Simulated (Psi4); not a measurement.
# Single-point calculation of C2H4N (charge +1)

System: C2H4N, charge +1.
Method: PBE/6-31G, RKS (Psi4 1.11).

The geometry comes from this level: GFN2-xTB.

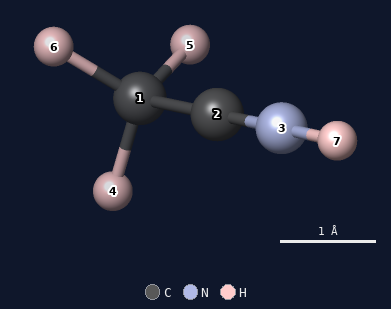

The structure (ball-and-stick view, seen at a tilt; atoms are numbered from 1 in the order of the input). Bond lengths as drawn: C–C 1.39 Å, C–H 1.10 Å, C–N 1.15 Å and H–N 1.00 Å.

## The input (input.dat)
```
memory 1.6 GB

molecule {
  1 1
  C     -0.685640     0.519420    -0.277750
  C      0.367920    -0.273690     0.149730
  N      1.239250    -0.933880     0.500800
  H     -1.494910    -0.109310    -0.664790
  H     -0.352000     1.194970    -1.072680
  H     -1.070300     1.117170     0.555560
  H      1.995680    -1.514690     0.809120
  units angstrom
  symmetry c1
}

set reference rks
set puream true
set scf_type pk
set dft_radial_points 99
set dft_spherical_points 590

e_tot = energy("pbe/6-31G")
print_variables()
```

Run on 1 thread of AMD EPYC (Zen 5), 16 GiB of memory available, shared host.

Launched with:
```bash
psi4 -n 1 input.dat output.dat
```

## What the program printed
```
Psi4 1.11 release

   => Loading Basis Set <=

    Name: 6-31G
    Role: ORBITAL
    Keyword: BASIS

         ---------------------------------------------------------
                                   SCF
                              RKS Reference
                        1 Threads,   1525 MiB Core
         ---------------------------------------------------------

  ==> Geometry <==

    Molecular point group: c1
    Full point group: C1

    Geometry (in Angstrom), charge = 1, multiplicity = 1:

       Center              X                  Y                   Z               Mass
    ------------   -----------------  -----------------  -----------------  -----------------
         C           -0.985678449913     0.743876917180    -0.399098122170    12.000000000000
         C            0.067881550087    -0.049233082820     0.028381877830    12.000000000000
         N            0.939211550087    -0.709423082820     0.379451877830    14.003074004430
         H           -1.794948449913     0.115146917180    -0.786138122170     1.007825032230
         H           -0.652038449913     1.419426917180    -1.194028122170     1.007825032230
         H           -1.370338449913     1.341626917180     0.434211877830     1.007825032230
         H            1.695641550087    -1.290233082820     0.687771877830     1.007825032230

  Running in c1 symmetry.

  Rotational constants: A =      5.27045  B =      0.29653  C =      0.29653 [cm^-1]
  Rotational constants: A = 158004.02316  B =   8889.87618  C =   8889.79997 [MHz]
  Nuclear repulsion =   66.184252515091089

  Charge       = 1
  Multiplicity = 1
  Electrons    = 22
  Nalpha       = 11
  Nbeta        = 11

  ==> Algorithm <==

  SCF Algorithm Type is PK.
  DIIS enabled.
  MOM disabled.
  Fractional occupation disabled.
  Guess Type is SAD.
  Energy threshold   = 1.00e-06
  Density threshold  = 1.00e-06
  Integral threshold = 1.00e-12

  ==> Primary Basis <==

  Basis Set: 6-31G
    Blend: 6-31G
    Number of shells: 23
    Number of basis functions: 35
    Number of Cartesian functions: 35
    Spherical Harmonics?: true
    Max angular momentum: 1

  ==> DFT Potential <==

   => LibXC <=

    Version 7.1.2

   => Composite Functional: PBE <=

    PBE GGA Exchange-Correlation Functional

    Deriv               =              1
    GGA                 =           TRUE
    Meta                =          FALSE

    Exchange Hybrid     =          FALSE
    MP2 Hybrid          =          FALSE

   => Exchange Functionals <=

    1.0000     XC_GGA_X_PBE

   => Correlation Functionals <=

    1.0000     XC_GGA_C_PBE

   => LibXC Density Thresholds  <==

    XC_GGA_C_PBE:  1.00E-12
    XC_GGA_X_PBE:  1.00E-15

   => Molecular Quadrature <=

    Radial Scheme          =       TREUTLER
    Pruning Scheme         =           NONE
    Nuclear Scheme         =       TREUTLER

    Blocking Scheme        =         OCTREE
    BS radius alpha        =              1
    Pruning alpha          =              1
    Radial Points          =             99
    Spherical Points       =            590
    Total Points           =         386341
    Total Blocks           =           2783
    Max Points             =            256
    Max Functions          =             35
    Weights Tolerance      =       1.00E-15

  ==> Integral Setup <==

  Using in-core PK algorithm.
   Calculation information:
      Number of atoms:                   7
      Number of AO shells:              23
      Number of primitives:             58
      Number of atomic orbitals:        35
      Number of basis functions:        35

      Integral cutoff                 1.00e-12
      Number of threads:                 1

  Performing in-core PK
  Using 397530 doubles for integral storage.
  We computed 37572 shell quartets total.
  Whereas there are 38226 unique shell quartets.

  ==> DiskJK: Disk-Based J/K Matrices <==

    J tasked:                  Yes
    K tasked:                   No
    wK tasked:                  No
    Memory [MiB]:              780
    Schwarz Cutoff:          1E-12

  Cached 100.0% of DFT collocation blocks in 0.356 [GiB].

  Minimum eigenvalue in the overlap matrix is 1.8231149728E-03.
  Reciprocal condition number of the overlap matrix is 3.9063430808E-04.
    Using symmetric orthogonalization.

  ==> Pre-Iterations <==

  SCF Guess: Superposition of Atomic Densities via on-the-fly atomic UHF (no occupation information).

   -------------------------
    Irrep   Nso     Nmo
   -------------------------
     A         35      35
   -------------------------
    Total      35      35
   -------------------------

  ==> Iterations <==

                        Total Energy        Delta E     RMS |[F,P]|

   @RKS iter SAD:  -132.83739292496708   -1.32837e+02   0.00000e+00
   @RKS iter   1:  -132.67577448823505    1.61618e-01   1.77488e-02 DIIS/ADIIS
   @RKS iter   2:  -132.46277659953387    2.12998e-01   2.56528e-02 DIIS/ADIIS
   @RKS iter   3:  -132.79128818366456   -3.28512e-01   1.05256e-02 DIIS/ADIIS
   @RKS iter   4:  -132.85591499359947   -6.46268e-02   2.64031e-03 DIIS/ADIIS
   @RKS iter   5:  -132.85966467910097   -3.74969e-03   3.63771e-04 DIIS/ADIIS
   @RKS iter   6:  -132.85974372333959   -7.90442e-05   1.37922e-04 DIIS/ADIIS
   @RKS iter   7:  -132.85975817422036   -1.44509e-05   1.90370e-05 DIIS
   @RKS iter   8:  -132.85975836254551   -1.88325e-07   3.08189e-06 DIIS
   @RKS iter   9:  -132.85975836820168   -5.65618e-09   2.52548e-08 DIIS
  Energy and wave function converged.

  ==> Post-Iterations <==

   Electrons on quadrature grid:
      Ntotal   =   21.9999999868 ; deviation = -1.319e-08

    Orbital Energies [Eh]
    ---------------------

    Doubly Occupied:

       1A    -14.327733     2A    -10.272505     3A    -10.153933
       4A     -1.169236     5A     -0.967594     6A     -0.859410
       7A     -0.694964     8A     -0.664664     9A     -0.664607
      10A     -0.579740    11A     -0.579726

    Virtual:

      12A     -0.288891    13A     -0.288830    14A     -0.170241
      15A     -0.119450    16A     -0.061024    17A     -0.060816
      18A     -0.044589    19A      0.043713    20A      0.230296
      21A      0.252883    22A      0.252992    23A      0.380644
      24A      0.381042    25A      0.454264    26A      0.482497
      27A      0.482656    28A      0.570443    29A      0.653079
      30A      0.653396    31A      0.673185    32A      0.788949
      33A      0.949689    34A      1.227655    35A      1.475312

    Final Occupation by Irrep:
              A
    DOCC [    11 ]
    NA   [    11 ]
    NB   [    11 ]

  @RKS Final Energy:  -132.85975836820168

   => Energetics <=

    Nuclear Repulsion Energy =             66.1842525150910888
    One-Electron Energy =                -302.8078247521033290
    Two-Electron Energy =                 122.5092942865912988
    DFT Exchange-Correlation Energy =     -18.7454804177807368
    Empirical Dispersion Energy =           0.0000000000000000
    VV10 Nonlocal Energy =                  0.0000000000000000
    Total Energy =                       -132.8597583682016818

Computation Completed

Properties will be evaluated at   0.000000,   0.000000,   0.000000 [a0]

Properties computed using the SCF density matrix

 Multipole Moments:

 ------------------------------------------------------------------------------------
     Multipole            Electronic (a.u.)      Nuclear  (a.u.)        Total (a.u.)
 ------------------------------------------------------------------------------------

 L = 1.  Multiply by 2.5417464519 to convert [e a0] to [Debye]
 Dipole X            :          2.1698625           -1.9917418            0.1781207
 Dipole Y            :         -1.6318089            1.4888568           -0.1429520
 Dipole Z            :          0.8796770           -0.8056220            0.0740550
 Magnitude           :                                                    0.2400967

 ------------------------------------------------------------------------------------

	total time  =          3 seconds =       0.05 minutes

  Variable Map:
  ----------------------------------------------------------------------------
  "CURRENT ENERGY"              =>    -132.859758368202
  "CURRENT REFERENCE ENERGY"    =>    -132.859758368202
  "DD SOLVATION ENERGY"         =>       0.000000000000
  "DFT FUNCTIONAL TOTAL ENERGY" =>    -132.859758368202
  "DFT TOTAL ENERGY"            =>    -132.859758368202
  "DFT VV10 ENERGY"             =>       0.000000000000
  "DFT XC ENERGY"               =>     -18.745480417781
  "GRID ELECTRONS ALPHA"        =>      10.999999993403
  "GRID ELECTRONS BETA"         =>      10.999999993403
  "GRID ELECTRONS TOTAL"        =>      21.999999986807
  "NUCLEAR REPULSION ENERGY"    =>      66.184252515091
  "ONE-ELECTRON ENERGY"         =>    -302.807824752103
  "PCM POLARIZATION ENERGY"     =>       0.000000000000
  "PE ENERGY"                   =>       0.000000000000
  "SCF ITERATION ENERGY"        =>    -132.859758368202
  "SCF ITERATIONS"              =>       9.000000000000
  "SCF TOTAL ENERGY"            =>    -132.859758368202
  "TWO-ELECTRON ENERGY"         =>     122.509294286591
  "XC GRID RADIAL POINTS"       =>      99.000000000000
  "XC GRID SPHERICAL POINTS"    =>     590.000000000000
  "XC GRID TOTAL POINTS"        =>  386341.000000000000

  Array Variable Map:
  ----------------------------------------------------------------------------
  "CURRENT DIPOLE"              =>       0.178120708051 ... 0.074055020123 1 by 3
  "SCF DIPOLE"                  =>       0.178120708051 ... 0.074055020123 1 by 3
  "SCF TOTAL ENERGIES"          =>    -132.837392924967 ... -132.859758368202 1 by 10

    Psi4 run time: 0:00:03.41
```

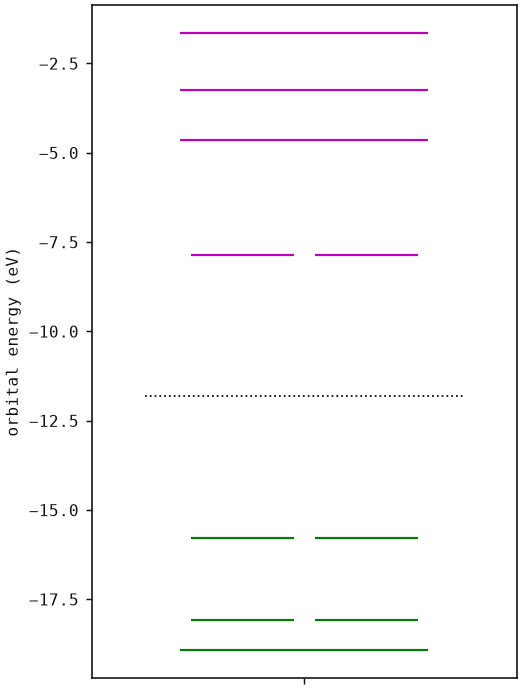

Orbital energies near the frontier; the dotted line parts filled from empty levels, and levels within 0.02 eV of each other stand side by side. Highest filled −15.78 eV, lowest empty −7.86 eV, 7.92 eV apart.

## Results in brief

| quantity | value |
| --- | --- |
| outcome | converged |
| total energy | −132.859758 hartree |
| basis functions | 35 |
| HOMO | −15.78 eV |
| LUMO | −7.86 eV |
| wall time | 4.2 s |
| peak memory | 0.6 GiB |
